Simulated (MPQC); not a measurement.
**MgNH2F (SMILES [NH2][Mg][F]): a chain of runs**

Wanted: a series of 21 runs (BHLYP/cc-pVDZ, UBHLYP/cc-pVDZ, MP2/def2-SVP, ZAPT2/def2-SVP, ROHF/def2-SVP) of FH2MgN and its partners. The setting varied is the SCF convergence threshold. 

Program for the calculation: MPQC 2.3.1.

17 further runs of the same task are left out: 17 set aside as unsound or not needed.

## Step 1: The system as given

MgNH2F: 5 atoms, total charge 0, spin state singlet. As SMILES, `[NH2][Mg][F]`. Geometry: relaxed at PBE0-D4/def2-TZVP.

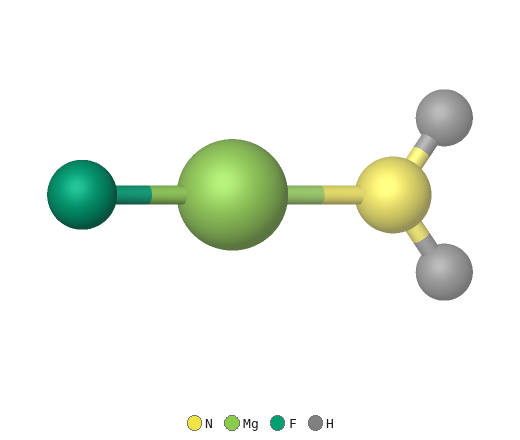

Viewed from a chosen angle; nitrogen yellow, magnesium green, fluorine teal, hydrogen grey.

## Step 2: A single-point energy at BHLYP/cc-pVDZ (run 1)

Input file job.in:

```
molecule<Molecule>: (
  symmetry = c1
  unit = bohr
  { atoms geometry } = {
    N  [ -1.04029423 1.14498506 -0.41366105 ]
    Mg [ 1.26252602 -1.40690110 0.45372324 ]
    F  [ 3.41719175 -3.79438109 1.26498267 ]
    H  [ -1.03802656 2.93682337 0.23621577 ]
    H  [ -2.50728862 0.98038991 -1.61949529 ]
  }
)
basis<GaussianBasisSet>: (
  name = "cc-pVDZ"
  molecule = $:molecule
  basisdir = "."
  puream = yes
)
mpqc: (
  checkpoint = no
  savestate = no
  restart = no
  do_energy = yes
  do_gradient = no
  optimize = no
  mole<CLKS>: (
    molecule = $:molecule
    basis = $:basis
    total_charge = 0
    memory = 1000000000
    print_evals = yes
    print_npa = yes
    maxiter = 70
    value_accuracy = 1e-05
    functional<SumDenFunctional>: (
      a0 = 0.5
      coefs = [ 0.5 0.5 1 ]
      funcs: [ <SlaterXFunctional>: () <Becke88XFunctional>: () <LYPCFunctional>: () ]
    )
    integrator<RadialAngularIntegrator>: ( grid = fine )
    guess_wavefunction<CLHF>: (
      molecule = $:molecule
      total_charge = 0
      memory = 1000000000
      value_accuracy = 1e-3
      basis<GaussianBasisSet>: (
        name = "STO-3G"
        molecule = $:molecule
      )
    )
  )
)
```

The basis set cc-pVDZ is read from a file made from the Basis Set Exchange's data (not shown).

On the command line:

```bash
$ mpqc job.in > job.out
```

The program printed:

```text
MPQC: Massively Parallel Quantum Chemistry
                                   Version 2.3.1

  Using IntegralV3 by default for molecular integrals evaluation

      CLSCF::init: total charge = 0

      docc = [ 15 ]
      nbasis = 21

  CLSCF::init: total charge = 0

  docc = [ 15 ]
  nbasis = 56

  Molecular formula H2FMgN

  MPQC options:
    matrixkit     = <ReplSCMatrixKit>
    restart       = no
    checkpoint    = no
    savestate     = no
    do_energy     = yes
    do_gradient   = no
    optimize      = no
    write_pdb     = no
    print_mole    = yes
    print_timings = yes

  SCF::compute: energy accuracy = 1.0000000e-05

  nuclear repulsion energy =   80.1987038842

  integral intermediate storage = 436951 bytes
  integral cache = 999537513 bytes
  Projecting guess wavefunction into the present basis set

      SCF::compute: energy accuracy = 1.0000000e-03

      nuclear repulsion energy =   80.1987038842

      integral intermediate storage = 49205 bytes
      integral cache = 999947099 bytes
      Starting from core Hamiltonian guess

      Using symmetric orthogonalization.
      n(basis):            21
      Maximum orthogonalization residual = 2.07219
      Minimum orthogonalization residual = 0.286112
      Beginning iterations.  Basis is STO-3G.
      iter     1 energy = -349.1102048596 delta = 4.58681e-01
      iter     2 energy = -350.0472335594 delta = 9.29301e-02
      iter     3 energy = -350.0832094514 delta = 2.53543e-02
      iter     4 energy = -350.0860221510 delta = 8.58725e-03
      iter     5 energy = -350.0861703399 delta = 1.93724e-03

      HOMO is    15   A =  -0.220598
      LUMO is    16   A =   0.408287

      total scf energy = -350.0861703399

      Projecting the guess density.

        The number of electrons in the guess density = 30
        Using symmetric orthogonalization.
        n(basis):            56
        Maximum orthogonalization residual = 5.56477
        Minimum orthogonalization residual = 0.00380156
        The number of electrons in the projected density = 29.8322

  Beginning iterations.  Basis is cc-pVDZ.
  Integrated electron density error = -0.001708882047
  iter     1 energy = -355.4516449167 delta = 2.24778e-01
  Integrated electron density error = -0.000382952835
  iter     2 energy = -355.5630622934 delta = 8.45595e-02
  Integrated electron density error = 0.000248191172
  iter     3 energy = -355.8015585760 delta = 6.37240e-02
  Integrated electron density error = 0.000076637883
  iter     4 energy = -355.8864147635 delta = 1.59195e-02
  Integrated electron density error = 0.000329104971
  iter     5 energy = -355.8893873376 delta = 3.35377e-03
  Integrated electron density error = 0.000328721102
  iter     6 energy = -355.8895089910 delta = 8.11763e-04
  Integrated electron density error = 0.000328620583
  iter     7 energy = -355.8895313753 delta = 4.02043e-04
  Integrated electron density error = 0.000055272773
  iter     8 energy = -355.8893236114 delta = 1.00954e-04
  Integrated electron density error = 0.000055302674
  iter     9 energy = -355.8893237550 delta = 1.26850e-05
  Integrated electron density error = 0.000055354655
  iter    10 energy = -355.8893238569 delta = 2.39040e-05

  A
        1  -47.67067    2.00000
        2  -25.20566    2.00000
        3  -14.74428    2.00000
        4   -3.36703    2.00000
        5   -2.02934    2.00000
        6   -2.02814    2.00000
        7   -2.02387    2.00000
        8   -1.21218    2.00000
        9   -0.89617    2.00000
       10   -0.50354    2.00000
       11   -0.44435    2.00000
       12   -0.41501    2.00000
       13   -0.41492    2.00000
       14   -0.40393    2.00000
       15   -0.27822    2.00000
       16   -0.01883    0.00000
       17    0.02848    0.00000
       18    0.04403    0.00000
       19    0.08402    0.00000
       20    0.17082    0.00000
       21    0.18908    0.00000
       22    0.19742    0.00000
       23    0.21385    0.00000
       24    0.23756    0.00000
       25    0.36527    0.00000
       26    0.36685    0.00000
       27    0.41760    0.00000
       28    0.45416    0.00000
       29    0.48551    0.00000
       30    0.72663    0.00000
       31    0.79536    0.00000
       32    0.85258    0.00000
       33    0.92400    0.00000
       34    1.00399    0.00000
       35    1.08082    0.00000
       36    1.28277    0.00000
       37    1.36363    0.00000
       38    1.42305    0.00000
       39    1.46857    0.00000
       40    1.47023    0.00000
       41    1.62888    0.00000
       42    1.78685    0.00000
       43    1.89500    0.00000
       44    2.12972    0.00000
       45    2.18214    0.00000
       46    2.30393    0.00000
       47    2.38082    0.00000
       48    2.55279    0.00000
       49    2.77837    0.00000
       50    2.94018    0.00000
       51    3.12930    0.00000
       52    3.81216    0.00000
       53    3.81246    0.00000
       54    3.84784    0.00000
       55    3.85307    0.00000
       56    3.89554    0.00000

  HOMO is    15   A =  -0.278223
  LUMO is    16   A =  -0.018829

  total scf energy = -355.8893238569
Value of the MolecularEnergy: -355.8893238569

  Closed Shell Kohn-Sham (CLKS) Parameters:
    Function Parameters:
      value_accuracy    = 2.062819e-06 (1.000000e-05) (computed)
      gradient_accuracy = 0.000000e+00 (1.000000e-06)
      hessian_accuracy  = 0.000000e+00 (1.000000e-04)

    Molecule:
      Molecular formula: H2FMgN
      molecule<Molecule>: (
        symmetry = c1
        unit = "bohr"
        {  n atoms                        geometry                     }={
           1     N [   -1.0402942300     1.1449850600    -0.4136610500]
           2    Mg [    1.2625260200    -1.4069011000     0.4537232400]
           3     F [    3.4171917500    -3.7943810900     1.2649826700]
           4     H [   -1.0380265600     2.9368233700     0.2362157700]
           5     H [   -2.5072886200     0.9803899100    -1.6194952900]
        }
      )
      Atomic Masses:
         14.00307   23.98504   18.99840    1.00783    1.00783

    Electronic basis:
      GaussianBasisSet:
        nbasis = 56
        nshell = 21
        nprim  = 67
        name = "cc-pVDZ"
    Natural Population Analysis:
       n   atom    charge     ne(S)     ne(P)     ne(D)
        1    N   -1.594055  3.597602  4.993592  0.002861
        2   Mg    1.695644  4.197080  6.094167  0.013109
        3    F   -0.862178  3.983029  5.878239  0.000909
        4    H    0.380297  0.617400  0.002303
        5    H    0.380292  0.617405  0.002303

    SCF Parameters:
      maxiter = 70
      density_reset_frequency = 10
      level_shift = 0.000000

    CLSCF Parameters:
      charge = 0
      ndocc = 15
      docc = [ 15 ]

    Functional:
      Sum of Functionals:
        +0.5000000000000000 Hartree-Fock Exchange
        +0.5000000000000000
          Object of type SlaterXFunctional
        +0.5000000000000000
          Object of type Becke88XFunctional
        +1.0000000000000000
          Object of type LYPCFunctional
    Integrator:
      RadialAngularIntegrator:
        Pruned fine grid employed
                            CPU Wall
mpqc:                      8.05 8.05
  NAO:                     0.00 0.00
  calc:                    8.03 8.03
    vector:                8.03 8.03
      density:             0.00 0.00
      evals:               0.01 0.01
      extrap:              0.01 0.01
      fock:                7.78 7.78
        accum:             0.00 0.00
        init pmax:         0.00 0.00
        integrate:         2.98 2.98
        local data:        0.00 0.00
        setup:             0.00 0.00
        sum:               0.00 0.00
        symm:              0.00 0.00
      vector:              0.02 0.02
        density:           0.00 0.00
        evals:             0.00 0.00
        extrap:            0.00 0.00
        fock:              0.01 0.01
          accum:           0.00 0.00
          ao_gmat:         0.01 0.01
          init pmax:       0.00 0.00
          local data:      0.00 0.00
          setup:           0.00 0.00
          sum:             0.00 0.00
          symm:            0.00 0.00
  input:                   0.01 0.01
```

It took 8.4 s on 1 thread of Arm Neoverse V1, shared host.

## Step 3: The triplet: the energy at UBHLYP/cc-pVDZ (run 2)

job.in: that of step 2 with these lines changed.

```diff
@@ -24,3 +24,3 @@
   optimize = no
-  mole<CLKS>: (
+  mole<UKS>: (
     molecule = $:molecule
@@ -28,2 +28,3 @@
     total_charge = 0
+    multiplicity = 3
     memory = 1000000000
@@ -39,5 +40,6 @@
     integrator<RadialAngularIntegrator>: ( grid = fine )
-    guess_wavefunction<CLHF>: (
+    guess_wavefunction<HSOSHF>: (
       molecule = $:molecule
       total_charge = 0
+      multiplicity = 3
       memory = 1000000000
@@ -48,2 +50,11 @@
       )
+      guess_wavefunction<ExtendedHuckelWfn>: (
+        molecule = $:molecule
+        total_charge = 0
+        multiplicity = 3
+        basis<GaussianBasisSet>: (
+          name = "STO-3G"
+          molecule = $:molecule
+        )
+      )
     )
```

The basis set cc-pVDZ is read from a file made from the Basis Set Exchange's data (not shown).

On the command line:

```bash
$ mpqc job.in > job.out
```

The program printed:

```text
MPQC: Massively Parallel Quantum Chemistry
                                   Version 2.3.1

  Using IntegralV3 by default for molecular integrals evaluation

      HSOSSCF::init: total charge = 0

      docc = [ 14 ]
      socc = [ 2 ]

  USCF::init: total charge = 0

  alpha = [ 16 ]
  beta  = [ 14 ]

  Molecular formula H2FMgN

  The following keywords in "job.in" were ignored:
    mpqc:mole:guess_wavefunction:guess_wavefunction:multiplicity

  MPQC options:
    matrixkit     = <ReplSCMatrixKit>
    restart       = no
    checkpoint    = no
    savestate     = no
    do_energy     = yes
    do_gradient   = no
    optimize      = no
    write_pdb     = no
    print_mole    = yes
    print_timings = yes

  SCF::compute: energy accuracy = 1.0000000e-05

  nuclear repulsion energy =   80.1987038842

  Projecting guess wavefunction into the present basis set

      SCF::compute: energy accuracy = 1.0000000e-03

      nuclear repulsion energy =   80.1987038842

      Using symmetric orthogonalization.
      n(basis):            21
      Maximum orthogonalization residual = 2.07219
      Minimum orthogonalization residual = 0.286112
      Using symmetric orthogonalization.
      n(basis):            21
      Maximum orthogonalization residual = 2.07219
      Minimum orthogonalization residual = 0.286112
      Using guess wavefunction as starting vector
          docc = [ 15]
          socc = [ 0]

      Beginning iterations.  Basis is STO-3G.
      iter     1 energy = -321.3084799329 delta = 4.41657e-01
      iter     2 energy = -348.5513215176 delta = 2.15677e-01
      iter     3 energy = -349.5468874798 delta = 1.30456e-01
      iter     4 energy = -349.5531802809 delta = 9.31569e-02
      iter     5 energy = -349.6422040668 delta = 2.65627e-02
      iter     6 energy = -349.6615450304 delta = 1.74624e-02
      iter     7 energy = -349.6676346204 delta = 7.11857e-03
      iter     8 energy = -349.6775520969 delta = 1.56446e-02
      iter     9 energy = -349.5943447437 delta = 6.51043e-02
      iter    10 energy = -349.6373112967 delta = 2.50981e-02
  [... 67 further iterations ...]
      iter    78 energy = -349.6899575563 delta = 3.41059e-02
      iter    79 energy = -349.7299880697 delta = 3.88975e-02
      iter    80 energy = -349.7378569894 delta = 8.70872e-03
      iter    81 energy = -349.7618043222 delta = 3.20201e-02
      iter    82 energy = -349.7786236412 delta = 2.09605e-02
      iter    83 energy = -349.7825748648 delta = 5.16931e-03
      iter    84 energy = -349.7882832880 delta = 1.79433e-02
      iter    85 energy = -349.7856113688 delta = 1.80786e-02
      iter    86 energy = -349.7853884450 delta = 9.15243e-03
      iter    87 energy = -349.7854534387 delta = 1.29456e-03

      HOMO is    16   A =   0.277207
      LUMO is    17   A =   0.566911

      total scf energy = -349.7854534387

      Projecting the guess density.

        The number of electrons in the guess density = 30
        Using symmetric orthogonalization.
        n(basis):            56
        Maximum orthogonalization residual = 5.56477
        Minimum orthogonalization residual = 0.00380156
        The number of electrons in the projected density = 29.805

      Projecting the guess density.

        The number of electrons in the guess density = 30
        The number of electrons in the projected density = 29.805

  Beginning iterations.  Basis is cc-pVDZ.
  Integrated electron density error = -0.002021859609
  iter     1 energy = -355.2197957622 delta = 4.47350e-01
  Integrated electron density error = -0.002626543584
  iter     2 energy = -355.5805209800 delta = 2.85079e-01
  Integrated electron density error = -0.002185624607
  iter     3 energy = -355.6196330616 delta = 8.39910e-02
  Integrated electron density error = -0.002148201071
  iter     4 energy = -355.7192075068 delta = 2.77874e-02
  Integrated electron density error = -0.002081125712
  iter     5 energy = -355.7365366331 delta = 1.28208e-02
  Integrated electron density error = 0.000192313797
  iter     6 energy = -355.7446910777 delta = 6.70568e-03
  Integrated electron density error = 0.000227150092
  iter     7 energy = -355.7499284208 delta = 4.12629e-03
  Integrated electron density error = 0.000232896741
  iter     8 energy = -355.7532102926 delta = 3.11995e-03
  Integrated electron density error = 0.000229050097
  iter     9 energy = -355.7551697738 delta = 2.36010e-03
  Integrated electron density error = 0.000227003311
  iter    10 energy = -355.7560468686 delta = 1.54711e-03
  Integrated electron density error = 0.000296629945
  iter    11 energy = -355.7570752423 delta = 8.73071e-04
  Integrated electron density error = 0.000296068444
  iter    12 energy = -355.7571861830 delta = 4.07923e-04
  Integrated electron density error = 0.000295007726
  iter    13 energy = -355.7572712294 delta = 4.82806e-04
  Integrated electron density error = 0.000294437062
  iter    14 energy = -355.7573123592 delta = 3.83234e-04
  Integrated electron density error = 0.000294163163
  iter    15 energy = -355.7573256562 delta = 2.07643e-04
  Integrated electron density error = 0.000294042512
  iter    16 energy = -355.7573296876 delta = 1.02705e-04
  Integrated electron density error = 0.000052192213
  iter    17 energy = -355.7571328767 delta = 7.16414e-05
  Integrated electron density error = 0.000052178992
  iter    18 energy = -355.7571333687 delta = 2.98412e-05
  Integrated electron density error = 0.000052170874
  iter    19 energy = -355.7571335758 delta = 1.61480e-05

  <S^2>exact = 2.000000
  <S^2>      = 2.003806

  total scf energy = -355.7571335758
Value of the MolecularEnergy: -355.7571335758

  Unrestricted Kohn-Sham (UKS) Parameters:
    Function Parameters:
      value_accuracy    = 8.577297e-06 (1.000000e-05) (computed)
      gradient_accuracy = 0.000000e+00 (1.000000e-06)
      hessian_accuracy  = 0.000000e+00 (1.000000e-04)

    Molecule:
      Molecular formula: H2FMgN
      molecule<Molecule>: (
        symmetry = c1
        unit = "bohr"
        {  n atoms                        geometry                     }={
           1     N [   -1.0402942300     1.1449850600    -0.4136610500]
           2    Mg [    1.2625260200    -1.4069011000     0.4537232400]
           3     F [    3.4171917500    -3.7943810900     1.2649826700]
           4     H [   -1.0380265600     2.9368233700     0.2362157700]
           5     H [   -2.5072886200     0.9803899100    -1.6194952900]
        }
      )
      Atomic Masses:
         14.00307   23.98504   18.99840    1.00783    1.00783

    Electronic basis:
      GaussianBasisSet:
        nbasis = 56
        nshell = 21
        nprim  = 67
        name = "cc-pVDZ"
    Natural Population Analysis:
       n   atom    charge     ne(S)     ne(P)     ne(D)
        1    N   -0.719298  3.679634  4.035298  0.004367
        2   Mg    0.930444  4.949525  6.108245  0.011786
        3    F   -0.875688  3.986926  5.887999  0.000763
        4    H    0.332278  0.665461  0.002260
        5    H    0.332264  0.665475  0.002260

    SCF Parameters:
      maxiter = 70
      density_reset_frequency = 10
      level_shift = 0.250000

    UnrestrictedSCF Parameters:
      charge = 0
      nalpha = 16
      nbeta = 14
      alpha = [ 16 ]
      beta  = [ 14 ]

    Functional:
      Sum of Functionals:
        +0.5000000000000000 Hartree-Fock Exchange
        +0.5000000000000000
          Object of type SlaterXFunctional
        +0.5000000000000000
          Object of type Becke88XFunctional
        +1.0000000000000000
          Object of type LYPCFunctional
    Integrator:
      RadialAngularIntegrator:
        Pruned fine grid employed
                           CPU  Wall
mpqc:                    16.26 16.26
  NAO:                    0.00  0.00
  calc:                  16.24 16.24
    vector:              16.24 16.24
      density:            0.00  0.00
      evals:              0.03  0.03
      extrap:             0.02  0.02
      fock:              15.84 15.84
        integrate:        7.30  7.31
      vector:             0.10  0.10
        density:          0.00  0.00
        evals:            0.01  0.01
        extrap:           0.01  0.01
        fock:             0.06  0.06
  input:                  0.01  0.01
```

It took 17 s on 1 thread of Arm Neoverse V1, shared host.

Runs 3 to 20 aren't shown in full; the table further down has their settings and results.

## Step 4: The N atom: the energy at ZAPT2/def2-SVP (run 21)

Input file job.in:

```
molecule<Molecule>: (
  symmetry = c1
  unit = bohr
  { atoms geometry } = {
    N  [ 0.00000000 0.00000000 0.00000000 ]
  }
)
basis<GaussianBasisSet>: (
  name = "def2-SVP"
  molecule = $:molecule
  basisdir = "."
  puream = yes
)
mpqc: (
  checkpoint = no
  savestate = no
  restart = no
  do_energy = yes
  do_gradient = no
  optimize = no
  mole<MBPT2>: (
    molecule = $:molecule
    basis = $:basis
    memory = 1000000000
    method = zapt
    nfzc = 1
    reference<HSOSHF>: (
      molecule = $:molecule
      basis = $:basis
      total_charge = 0
      multiplicity = 4
      memory = 1000000000
      print_evals = yes
      maxiter = 70
      value_accuracy = 1e-10
      guess_wavefunction<HSOSHF>: (
        molecule = $:molecule
        total_charge = 0
        multiplicity = 4
        memory = 1000000000
        value_accuracy = 1e-3
        basis<GaussianBasisSet>: (
          name = "STO-2G"
          molecule = $:molecule
        )
      )
    )
  )
)
```

The basis set def2-SVP is read from a file made from the Basis Set Exchange's data (not shown).

Run the same way, it converges to -54.40253 Eh (log not shown).

## Step 5: The series

```csv
run,level,SCF convergence threshold,starting guess,partner,energy (Eh),wall time
1,BHLYP/cc-pVDZ,1e-05,STO-3G,base,-355.889324,8.4 s
2,UBHLYP/cc-pVDZ,1e-05,ROHF/STO-3G from Hueckel,triplet,-355.757134,17 s
3,BHLYP/cc-pVDZ,1e-06,STO-3G,base,-355.889324,9.6 s
4,UBHLYP/cc-pVDZ,1e-06,ROHF/STO-3G from Hueckel,triplet,-355.757134,34 s
5,BHLYP/cc-pVDZ,1e-08,STO-3G,base,-355.889324,12 s
6,UBHLYP/cc-pVDZ,1e-08,ROHF/STO-3G from Hueckel,triplet,-355.757134,46 s
7,BHLYP/cc-pVDZ,1e-10,STO-3G,base,-355.889324,21 s
8,UBHLYP/cc-pVDZ,1e-10,ROHF/STO-3G from Hueckel,triplet,-355.757134,71 s
9,MP2/def2-SVP,1e-05,STO-2G,base,-354.952995,2.9 s
10,ZAPT2/def2-SVP,1e-05,STO-2G,atoms,-99.421962,0.1 s
11,ROHF/def2-SVP,1e-05,STO-2G,atoms,-0.499278,0.08 s
12,ZAPT2/def2-SVP,1e-05,STO-2G,atoms,-54.402526,0.1 s
13,MP2/def2-SVP,1e-06,STO-2G,base,-354.952995,2.9 s
14,ZAPT2/def2-SVP,1e-06,STO-2G,atoms,-99.421962,0.1 s
15,ROHF/def2-SVP,1e-06,STO-2G,atoms,-0.499278,0.1 s
16,ZAPT2/def2-SVP,1e-06,STO-2G,atoms,-54.402526,0.1 s
17,MP2/def2-SVP,1e-08,STO-2G,base,-354.952995,3 s
18,MP2/def2-SVP,1e-10,STO-2G,base,-354.952995,2.9 s
19,ZAPT2/def2-SVP,1e-10,STO-2G,atoms,-99.421962,0.1 s
20,ROHF/def2-SVP,1e-10,STO-2G,atoms,-0.499278,0.1 s
21,ZAPT2/def2-SVP,1e-10,STO-2G,atoms,-54.402526,0.1 s
```

Convergence of the total energy of singlet MgNH2F with the SCF convergence threshold, against the last point:

| SCF convergence threshold | from the last (mEh) | wall time |
| --- | --- | --- |
| 1e-05 Eh | +0.000 | 8.4 s |
| 1e-06 Eh | +0.000 | 9.6 s |
| 1e-08 Eh | +0.000 | 12 s |
| 1e-10 Eh | +0.000 | 21 s |

Convergence of the HOMO energy of singlet MgNH2F with the SCF convergence threshold, against the last point:

```csv
SCF convergence threshold,from the last (eV),wall time
1e-05 Eh,+0.0000,8.4 s
1e-06 Eh,+0.0000,9.6 s
1e-08 Eh,+0.0000,12 s
1e-10 Eh,+0.0000,21 s
```

## Step 6: What came out

| quantity | value |
| --- | --- |
| N atom, run 21: total energy | -54.40253 Eh |
| N atom, run 21: correlation energy (1 core orbital frozen) | -69.6 mEh |
| vertical energy of the triplet above the singlet | 3.597 eV |

**Reading.** At this shape the triplet lies 3.60 eV (83 kcal/mol) above the singlet. All runs together took 3.8 min, the longest 71 s.
